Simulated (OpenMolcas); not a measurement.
# Fe²⁺ in LiF: CASSCF and CASPT2 levels and susceptibility

Which state of Fe²⁺ lies lowest among these ligands, how large is the field, and what χT follows?

The numbers are computed with OpenMolcas 26.06 (state-averaged CASSCF and CASPT2, spin-orbit coupling by RASSI with atomic mean-field integrals), except any that are marked as measured or tabulated.

### 1 Starting point

- Species: Fe²⁺ (iron, Z = 26, 24 electrons)
- Basis: ANO-RCC-VDZP [5s4p2d1f], 118 functions with the ligands
- Scalar Hamiltonian: DKH2, point nucleus
- Inactive shells: 1s 2s 2p 3s 3p of the metal, and all ligand shells
- Active space: 6 electrons in 5 orbitals (3d)
- Some configurations of this space: 3d6
- Orbitals: optimised for each spin and parity, averaged over all roots

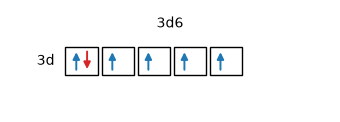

Outer shells as boxes.

Fe²⁺ is taken with its 6 nearest fluoride ions at 2.018 Å, on the cation site of LiF (a = 4.028 Å). The rest of the host is ab initio model potentials to 7.6 Å and point charges beyond; the distance is set by hand, nothing relaxes, and no local charge compensation is placed. Ligand basis ANO-RCC-VDZP.

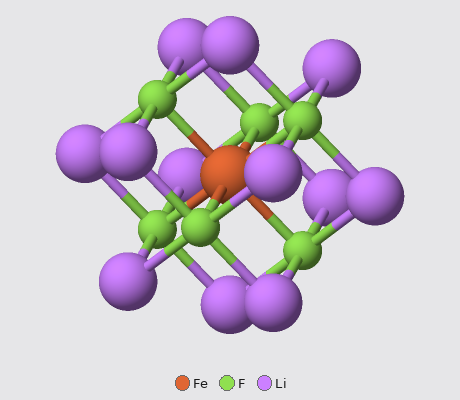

The cluster and the nearest host cations, which are model potentials (iron orange, fluorine green, lithium purple); what lies farther out is not drawn.

```xyz
19

Fe    0.0000    0.0000    0.0000
F     2.0180    0.0000    0.0000
F     0.0000    2.0180    0.0000
F    -2.0180    0.0000    0.0000
F     0.0000   -2.0180    0.0000
F     0.0000    0.0000    2.0180
F     0.0000    0.0000   -2.0180
Li    0.0000    2.0140   -2.0140
Li    0.0000   -2.0140    2.0140
Li    0.0000    2.0140    2.0140
Li    0.0000   -2.0140   -2.0140
Li    2.0140   -2.0140    0.0000
Li   -2.0140    2.0140    0.0000
Li    2.0140    0.0000   -2.0140
Li   -2.0140    0.0000    2.0140
Li    2.0140    0.0000    2.0140
Li   -2.0140    0.0000   -2.0140
Li    2.0140    2.0140    0.0000
Li   -2.0140   -2.0140    0.0000
```

Each step is its own input file, run in one work folder so that later steps find the files of earlier ones. Labels, J, g values, rates, χT and fits are worked out afterwards by a script from the matrices that RASSI stores.

### 2 GATEWAY and SEWARD: basis and integrals

a.inp reads:

```
&GATEWAY
Basis set
Fe.ANO-RCC-VDZP.
Fe1 0.0 0.0 0.0 Angstrom
End of basis
Basis set
F.ANO-RCC-VDZP.
L1 2.018000 0.000000 0.000000 Angstrom
L2 0.000000 2.018000 0.000000 Angstrom
L3 0.000000 0.000000 2.018000 Angstrom
End of basis
Basis set
Li.EMB-AIMP.Seijo.0s.0s.ECP.LiF.
PseudoCharge
* 67 symmetry-unique lattice sites within 7.6 angstrom
End of basis
Basis set
F.EMB-AIMP.Seijo.0s.0s.ECP.LiF.
PseudoCharge
* 55 symmetry-unique lattice sites within 7.6 angstrom
End of basis
Symmetry
XYZ
AngMom=0.0 0.0 0.0
AMFI
RICD
XField
973 Angstrom 0
* Evjen-weighted lattice charges
&SEWARD
```

The run is started by

```sh
OMP_NUM_THREADS=1 MOLCAS_MEM=2457 MOLCAS_PROJECT=a pymolcas a.inp > a.log
```

Log:

```text
Basis set label: FE.ANO-RCC...5S4P2D1F.

      Electronic valence basis set:
      ------------------
      Associated Effective Charge  26.000000 au
      Associated Actual Charge     26.000000 au
      Nuclear Model: Point charge

      Shell  nPrim  nBasis  Cartesian Spherical Contaminant
         s      21       5        X
         p      15       4        X
         d      10       2                 X
         f       6       1                 X
                  Relativistic Douglas-Kroll-Hess integrals:
                    - DKH order of Hamiltonian: 2
                    - DKH order of Properties : 0
                  Atomic mean-field integrals
```

### 3 Reference wave functions, quintets, 5 roots

a.inp reads:

```
&RASSCF
FileOrb=start.orb
Symmetry=1
Spin=5
nActEl=6 0 0
Inactive=18 21
Ras2=5 0
CIRoot=5 5 1
SDav=5
CIMx=300
Iter=150 100
PrWF=0.3
OrbListing=Nothing
MaxOrb=0
LevShft=1.0
>>> COPY $Project.JobIph JOB001
```

start.orb holds start orbitals that the driver prepared beforehand, or those of the step before.

Log, cut to the lines that bear on the results:

```text
[...]
      Number of active orbitals                  5
[...]
      Spin quantum number                      2.0
[...]
      Active orbitals                            5   0
[...]
      Number of CSFs                             5
      Number of root(s) required                 5
[...]
      Convergence after 11 iterations
[...]
      Natural orbitals and occupation numbers for root  1
      sym 1:   1.000000   2.000000   1.000000   1.000000   1.000000
      Natural orbitals and occupation numbers for root  2
      sym 1:   1.000000   1.000000   1.000000   2.000000   1.000000
      Natural orbitals and occupation numbers for root  3
      sym 1:   2.000000   1.000000   1.000000   1.000000   1.000000
::    RASSCF root number  1 Total energy:  -1871.52541714
::    RASSCF root number  2 Total energy:  -1871.52541714
::    RASSCF root number  3 Total energy:  -1871.52541714
::    RASSCF root number  4 Total energy:  -1871.47623274
::    RASSCF root number  5 Total energy:  -1871.47623274
```

### 4 CASSCF: triplets, 45 roots

a.inp reads:

```
&RASSCF
FileOrb=start.orb
Symmetry=1
Spin=3
nActEl=6 0 0
Inactive=18 21
Ras2=5 0
CIRoot=45 45 1
SDav=45
CIMx=300
Iter=150 100
PrWF=0.3
OrbListing=Nothing
MaxOrb=0
LevShft=1.0
>>> COPY $Project.JobIph JOB002
```

The run is started by

```sh
OMP_NUM_THREADS=1 MOLCAS_MEM=2457 MOLCAS_PROJECT=a pymolcas a.inp > a.log
```

Log, cut to the lines that bear on the results:

```text
[...]
      Number of active orbitals                  5
[...]
      Spin quantum number                      1.0
[...]
      Active orbitals                            5   0
[...]
      Number of CSFs                            45
      Number of root(s) required                45
[...]
      Convergence after  8 iterations
[...]
      Natural orbitals and occupation numbers for root  1
      sym 1:   1.034237   1.934343   1.040615   1.934343   0.056462
      Natural orbitals and occupation numbers for root  2
      sym 1:   1.934343   1.934343   0.056462   1.040615   1.034237
      Natural orbitals and occupation numbers for root  3
      sym 1:   0.056462   1.934343   1.040615   1.934343   1.034237
::    RASSCF root number  1 Total energy:  -1871.45920456
::    RASSCF root number  2 Total energy:  -1871.45920456
::    RASSCF root number  3 Total energy:  -1871.45920456
[...]
::    RASSCF root number 27 Total energy:  -1871.35416905
::    RASSCF root number 28 Total energy:  -1871.34934302
::    RASSCF root number 29 Total energy:  -1871.34934302
::    RASSCF root number 30 Total energy:  -1871.34934302
```

### 5 CASSCF: singlets, 50 roots

a.inp reads:

```
&RASSCF
FileOrb=start.orb
Symmetry=1
Spin=1
nActEl=6 0 0
Inactive=18 21
Ras2=5 0
CIRoot=50 50 1
SDav=50
CIMx=300
Iter=150 100
PrWF=0.3
OrbListing=Nothing
MaxOrb=0
LevShft=1.0
>>> COPY $Project.JobIph JOB003
```

The run is started by

```sh
OMP_NUM_THREADS=1 MOLCAS_MEM=2457 MOLCAS_PROJECT=a pymolcas a.inp > a.log
```

Log, cut to the lines that bear on the results:

```text
[...]
      Number of active orbitals                  5
[...]
      Spin quantum number                      0.0
[...]
      Active orbitals                            5   0
[...]
      Number of CSFs                            50
      Number of root(s) required                50
[...]
      Convergence after  7 iterations
[...]
      Natural orbitals and occupation numbers for root  1
      sym 1:   1.957436   1.957436   0.063846   0.063846   1.957436
      Natural orbitals and occupation numbers for root  2
      sym 1:   1.969561   1.003616   0.055395   1.001842   1.969586
      Natural orbitals and occupation numbers for root  3
      sym 1:   1.003648   1.969586   0.055426   1.001811   1.969530
::    RASSCF root number  1 Total energy:  -1871.45077718
::    RASSCF root number  2 Total energy:  -1871.41510566
::    RASSCF root number  3 Total energy:  -1871.41510566
[...]
::    RASSCF root number 27 Total energy:  -1871.28721636
::    RASSCF root number 28 Total energy:  -1871.28721636
::    RASSCF root number 29 Total energy:  -1871.28546707
::    RASSCF root number 30 Total energy:  -1871.27361938
```

### 6 RASSI: spin-orbit coupling between the states

a.inp reads:

```
&RASSI
NrOfJobIphs=3 5 45 50
1 2 3 4 5
1 2 3 4 5 6 7 8 9 10 11 12 13 14 15 16 17 18 19 20 21 22 23 24 25 26 27
28 29 30 31 32 33 34 35 36 37 38 39 40 41 42 43 44 45
1 2 3 4 5 6 7 8 9 10 11 12 13 14 15 16 17 18 19 20 21 22 23 24 25 26 27
28 29 30 31 32 33 34 35 36 37 38 39 40 41 42 43 44 45 46 47 48 49 50
IphNames
JOB001
JOB002
JOB003
EJob
SpinOrbit
DIPRint=1.0
SOCoupling=1000.0
Subsets=2
Property=9
'ANGMOM' 1 'ANGMOM' 2 'ANGMOM' 3 'MLTPL  1' 1 'MLTPL  1' 2 'MLTPL  1' 3
'AMFI' 1 'AMFI' 2 'AMFI' 3
SOProperty=3
'ANGMOM' 1 'ANGMOM' 2 'ANGMOM' 3
```

The run is started by

```sh
OMP_NUM_THREADS=1 MOLCAS_MEM=2457 MOLCAS_PROJECT=a pymolcas a.inp > a.log
```

Log, cut to the lines that bear on the results:

```text
SPIN-FREE ENERGIES:
  (Shifted by EMIN (a.u.) =      -1871.5254171376)
 SF State       Relative EMIN(au)   Rel lowest level(eV)    D:o, cm**(-1)
     1             0.0000000000        0.0000000000              0.0000
     2             0.0000000000        0.0000000000              0.0000
     3             0.0000000000        0.0000000000              0.0000
     4             0.0491843943        1.3383755498          10794.7268
     5             0.0491843943        1.3383755498          10794.7268
     6             0.0662125796        1.8017360771          14531.9815
     7             0.0662125796        1.8017360771          14531.9815
     8             0.0662125801        1.8017360919          14531.9816
    51             0.0746399585        2.0310567393          16381.5774
    10             0.0849329843        2.3111442409          18640.6354
[...]
Eigenvalues of complex Hamiltonian:
   -----------------------------------
  (Shifted by EMIN (a.u.) =      -1871.5254171376)
 SO State       Relative EMIN(au)   Rel lowest level(eV)    D:o, cm**(-1)
     1            -0.0015158154        0.0000000000              0.0000
     2            -0.0015158154        0.0000000000              0.0000
     3            -0.0015158154        0.0000000000              0.0000
     4            -0.0006435350        0.0237359596            191.4434
     5            -0.0006435350        0.0237359595            191.4434
     6            -0.0005896487        0.0252022809            203.2701
     7            -0.0005896487        0.0252022809            203.2701
     8            -0.0005896487        0.0252022809            203.2701
     9             0.0006270635        0.0583107066            470.3076
    10             0.0007410495        0.0614124223            495.3246
    11             0.0007410495        0.0614124223            495.3246
[...]
```

These steps took 19 s in all on 1 thread of AMD EPYC 9R45 (Zen 5), shared host.

Spin-free states, with their symmetry labels:

| state | degeneracy | E (cm-1) | free-ion L (%) |
| --- | --- | --- | --- |
| 5T2 | 3 | 0 | D (100) |
| 5E | 2 | 10795 | D (100) |
| 3T1 | 3 | 14532 | H (50) |
| 1A1 | 1 | 16382 | G (55) |
| 3T2 | 3 | 18641 | H (55) |
| 3T1 | 3 | 22873 | H (68) |
| 1T1 | 3 | 24211 | I (59) |
| 3T2 | 3 | 25166 | G (68) |
| 3E | 2 | 26228 | H (62) |
| 3T1 | 3 | 26812 | P (48) |
| 1T2 | 3 | 31219 | I (90) |
| 3T2 | 3 | 31517 | F (64) |
| 3A2 | 1 | 32221 | F (100) |
| 3T1 | 3 | 33836 | H (53) |
| 1E | 2 | 34225 | G (75) |
| 3E | 2 | 34450 | G (60) |
| 1A1 | 1 | 35324 | I (55) |
| 1T2 | 3 | 36793 | D (40) |
| 3A1 | 1 | 37585 | G (100) |
| 3T2 | 3 | 38644 | D (66) |
| 1T1 | 3 | 38721 | G (54) |
| 1A2 | 1 | 39285 | I (91) |
| 3T1 | 3 | 41552 | G (35) |
| 1T2 | 3 | 43523 | I (39) |

With spin-orbit coupling:

| E (cm-1) | Degeneracy | Label | 2S+1 |
| --- | --- | --- | --- |
| 0.0 | 3 | T2 | 5 |
| 191.4 | 2 | E | 5 |
| 203.3 | 3 | T1 | 5 |
| 470.3 | 1 | A1 | 5 |
| 495.3 | 3 | T1 | 5 |
| 513.3 | 3 | T2 | 5 |
| 11107 | 1 | A2 | 5 |
| 11109 | 3 | T2 | 5 |
| 11110 | 2 | E | 5 |
| 11112 | 3 | T1 | 5 |
| 11114 | 1 | A1 | 5 |
| 14660 | 2 | E | 3 |
| 14684 | 3 | T2 | 3 |
| 14748 | 1 | A1 | 3 |
| 15029 | 3 | T1 | 3 |
| 17120 | 1 | A1 | 1 |
| 18834 | 3 | T1 | 3 |
| 18899 | 2 | E | 3 |
| 19024 | 3 | T2 | 3 |
| 19077 | 1 | A2 | 3 |
| 23018 | 3 | T1 | 3 |
| 23127 | 2 | E | 3 |
| 23162 | 3 | T2 | 3 |
| 23246 | 1 | A1 | 3 |

The table of states holds 24 of 43 computed; the rest, higher up, is left out.

Powder χT (cm³ K/mol): 3.14 at 2 K, 3.17 at 5 K, 3.23 at 10 K, 3.35 at 20 K, 3.70 at 50 K, 4.06 at 100 K, 4.16 at 150 K, 4.15 at 200 K, 4.11 at 250 K, 4.05 at 300 K.

The orbitals of the open shell are 94 to 98 % metal; the Mulliken charge of the metal is +1.42 e.

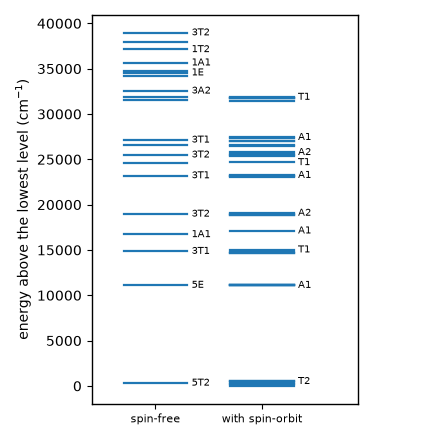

The states in the field without (left) and with (right) spin-orbit coupling.

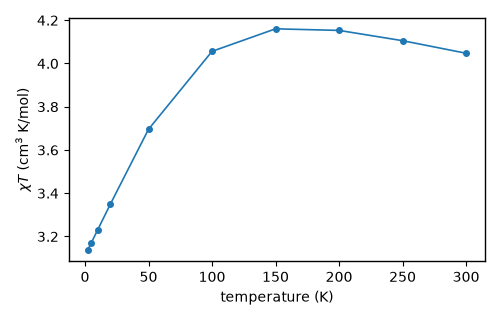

χT against temperature.

### 7 CASPT2: IPEA 0.25, imaginary shift 0.1 (closed shells correlated: 3s 3p of the metal, with ligand shells; the Frozen line counts the rest)

a.inp reads:

```
>>> COPY JOB001 $Project.JobIph
&CASPT2
Multistate=5 1 2 3 4 5
NoMult
Frozen=5 6
IPEA=0.25
Imaginary=0.1
MaxIter=60
WThr=0.0 0.3 0.05
PrWF=0.5
NoMix
>>> COPY JOB002 $Project.JobIph
&CASPT2
Multistate=45 1 2 3 4 5 6 7 8 9 10 11 12 13 14 15 16 17 18 19 20 21 22
23 24 25 26 27 28 29 30 31 32 33 34 35 36 37 38 39 40 41 42 43 44 45
NoMult
Frozen=5 6
IPEA=0.25
Imaginary=0.1
MaxIter=60
WThr=0.0 0.3 0.05
PrWF=0.5
NoMix
>>> COPY JOB003 $Project.JobIph
&CASPT2
Multistate=50 1 2 3 4 5 6 7 8 9 10 11 12 13 14 15 16 17 18 19 20 21 22
23 24 25 26 27 28 29 30 31 32 33 34 35 36 37 38 39 40 41 42 43 44 45 46
47 48 49 50
NoMult
Frozen=5 6
IPEA=0.25
Imaginary=0.1
MaxIter=60
WThr=0.0 0.3 0.05
PrWF=0.5
NoMix
```

Log, cut to the lines that bear on the results:

```text
[...]
      Active orbitals                            5   0
[...]
      E2 (Variational):          -1.5669952413
      Total energy:           -1873.0924123788
[...]
::    CASPT2 Root  1     Total energy:  -1873.09241238
::    CASPT2 Root  2     Total energy:  -1873.09241256
[...]
::    CASPT2 Root 27     Total energy:  -1872.88261888
::    CASPT2 Root 28     Total energy:  -1872.88232984
::    CASPT2 Root 29     Total energy:  -1872.88358056
::    CASPT2 Root 30     Total energy:  -1872.86897822
```

This run took 1.8 min in all on 1 thread of AMD EPYC 9R45 (Zen 5), shared host.

SS-CASPT2: lowest energy less the reference's lowest, -1.5670 hartree; reference weights 0.736 to 0.754.

Spin-free states, with their symmetry labels:

| state | degeneracy | E (cm-1) | free-ion L (%) |
| --- | --- | --- | --- |
| 5T2 | 3 | 0 | D (100) |
| 3T1 | 3 | 10934 | H (50) |
| 1A1 | 1 | 10952 | G (55) |
| 5E | 2 | 12960 | D (100) |
| 3T2 | 3 | 14289 | H (55) |
| 1T1 | 3 | 19706 | I (59) |
| 3T1 | 3 | 20448 | H (68) |
| 3T2 | 3 | 21588 | G (68) |
| 3T1 | 3 | 23140 | P (48) |
| 3E | 2 | 23409 | H (62) |
| 1T2 | 3 | 26462 | I (90) |
| 3T2 | 3 | 27455 | F (64) |
| 3A2 | 1 | 28731 | F (100) |
| 1E | 2 | 30073 | G (75) |
| 1A1 | 1 | 30196 | I (55) |
| 1T2 | 3 | 31142 | D (40) |
| 3T1 | 3 | 32857 | H (53) |
| 3E | 2 | 33397 | G (60) |
| 1T1 | 3 | 34358 | G (54) |
| 3T2 | 3 | 34932 | D (66) |
| 1A2 | 1 | 35986 | I (91) |
| 3A1 | 1 | 36125 | G (100) |
| 1T2 | 3 | 38229 | I (39) |
| 1T2 | 3 | 40095 | D (49) |

With spin-orbit coupling:

```csv
E (cm-1),Degeneracy,Label,2S+1
0,3,T2,5
190,2,E,5
200,3,T1,5
470,1,A1,5
490,3,T1,5
510,3,T2,5
10520,1,A1,1
11060,2,E,3
11090,3,T2,3
11440,3,T1,3
12330,1,A1,3
13260,2,E,5
13260,3,T2,5
13260,3,T1,5
13260,1,A2,5
13260,1,A1,5
14500,3,T1,3
14570,2,E,3
14690,3,T2,3
14740,1,A2,3
19790,3,T1,1
20640,2,E,3
20720,3,T2,3
20830,1,A1,3
```

Powder χT (cm³ K/mol): 3.13 at 2 K, 3.16 at 5 K, 3.22 at 10 K, 3.34 at 20 K, 3.69 at 50 K, 4.05 at 100 K, 4.15 at 150 K, 4.14 at 200 K, 4.09 at 250 K, 4.03 at 300 K.

### 8 The methods side by side

A. CASSCF
B. SS-CASPT2, IPEA 0.25, imaginary shift 0.1 (closed shells correlated: 3s 3p of the metal, with ligand shells; the Frozen line counts the rest)

```
method  ground state  first state of that spin (cm-1)  first gap with spin-orbit (cm-1)  χT at 300 K
     A           5T2                         5E 10790                             191.4         4.05
     B           5T2                         5E 12960                             190.2         4.03
```

### 9 Summary of results

| quantity | value |
| --- | --- |
| method | SS-CASPT2, IPEA 0.25, imaginary shift 0.1 (closed shells correlated: 3s 3p of the metal, with ligand shells; the Frozen line counts the rest) |
| spin-free ground state | 5T2, 3-fold in its orbital part |
| first state of the same spin within the active space | 5E at 13000 cm⁻¹ |
| lowest level | 3-fold T2 |
| next level | 190.2 cm⁻¹ |
| χT at 300 K | 4.03 cm³ K/mol |
| effective moment at 300 K | 5.68 μB |

Cost by method:

| method | time of its own steps | time with the reference |
| --- | --- | --- |
| A. CASSCF | 19 s | 19 s |
| B. SS-CASPT2, IPEA 0.25, imaginary shift 0.1, +3s 3p | 1.8 min | 2.1 min |

Times are of one thread on a shared host.

In words: The spin-free ground state (5T2) comes to 100 % from free-ion D terms and keeps the highest spin of the shell. χT at 300 K is 4.03, against 3.01 cm³ K/mol for the spin alone, so orbital moment adds to it. An active space of the d shell alone favours high spin; real ions in strong fields can be low spin. CASPT2 does not keep the components of a term degenerate, and the means are used. With metal d orbitals alone active, the gaps between spin states are rough; where two lie within a few thousand cm-1, their order is open. With one d shell, CASPT2 may overshoot the field of a late 3d ion.
